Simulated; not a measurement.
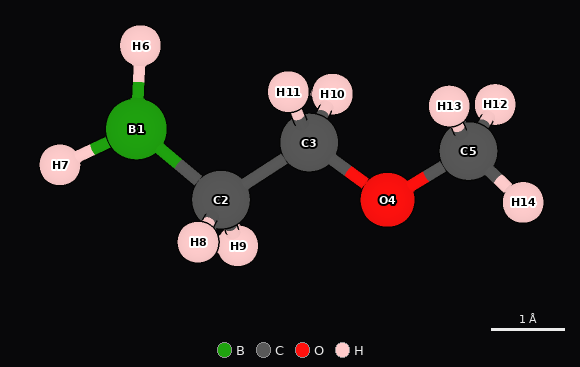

This is the input geometry for a relaxation of C3H9BO (coarse preliminary run). A ball-and-stick model, seen at a tilt.

The start comes from a force field.

The calculation used RKS PBE-D4/def2-SVP.

Input file:
```yaml
crystal:
  periodic: [false, false, false]
  atoms:
    - {symbol: B, position_ang: [-0.977800, 1.954700, 1.110700]}
    - {symbol: C, position_ang: [-1.156000, 0.715000, 0.157900]}
    - {symbol: C, position_ang: [0.142900, -0.026100, 0.023200]}
    - {symbol: O, position_ang: [0.070800, -1.136100, -0.808300]}
    - {symbol: C, position_ang: [1.219300, -1.849700, -0.941600]}
    - {symbol: H, position_ang: [0.002600, 2.296200, 1.607400]}
    - {symbol: H, position_ang: [-1.945600, 2.682500, 1.294700]}
    - {symbol: H, position_ang: [-1.883400, 0.057300, 0.578700]}
    - {symbol: H, position_ang: [-1.483100, 1.065400, -0.805300]}
    - {symbol: H, position_ang: [0.939800, 0.665900, -0.369000]}
    - {symbol: H, position_ang: [0.488500, -0.352800, 1.074900]}
    - {symbol: H, position_ang: [2.020900, -1.196400, -1.371700]}
    - {symbol: H, position_ang: [1.512300, -2.198900, 0.046900]}
    - {symbol: H, position_ang: [1.035800, -2.706200, -1.569700]}
basis:
  gaussian: {orbitals: def2-SVP}
hamiltonian: {xc: pbe, dispersion: d4}
relax: {f_tol: 0.03, max_steps: 200}
```

Launched with:
```bash
dft run in.yaml --threads 4 --pin off --events-out ev --progress --plain --max-ram 10444MiB
```

### Predict the outcome.

After 6 accepted moves (7 points after the start) the energy has fallen by 0.366 eV. The largest force component goes from 2.5 to 0.017 eV/Å. The line search rejected the trial step at point 5 of the run, counted from 0. The largest move after the best rigid fit is that of H6, 0.18 Å. By element the largest moves are H 0.18 Å, B 0.13 Å, C 0.11 Å, O 0.05 Å. Among the contacts that change: B1–H6 1.151 → 1.221 Å, C2–H8 1.067 → 1.118 Å, O4–C5 1.359 → 1.405 Å, C2–H9 1.076 → 1.118 Å. Among the angles between lasting bonds that change: H8–C2–H9 110.3° → 102.0°, B1–C2–C3 110.2° → 118.2°, C2–C3–O4 113.8° → 109.3°. Cost: 8.5 s on 4 threads of Intel Xeon @ 2.60GHz, with other jobs on the host.

The structure at the end:

```xyz
14

B    -1.0799    2.0291    1.1119
C    -1.0674    0.7612    0.2071
C     0.2359   -0.0073    0.0669
O     0.0335   -1.1208   -0.7794
C     1.1960   -1.8877   -0.9630
H    -0.0876    2.4073    1.7139
H    -2.1092    2.6693    1.2327
H    -1.8751    0.0813    0.5766
H    -1.4531    1.0530   -0.8006
H     1.0378    0.6590   -0.3455
H     0.6017   -0.3396    1.0732
H     2.0237   -1.2975   -1.4306
H     1.5855   -2.3040   -0.0002
H     0.9451   -2.7326   -1.6342
```

The end point in the same view:

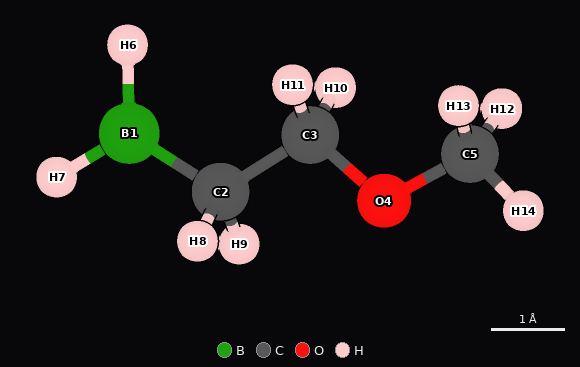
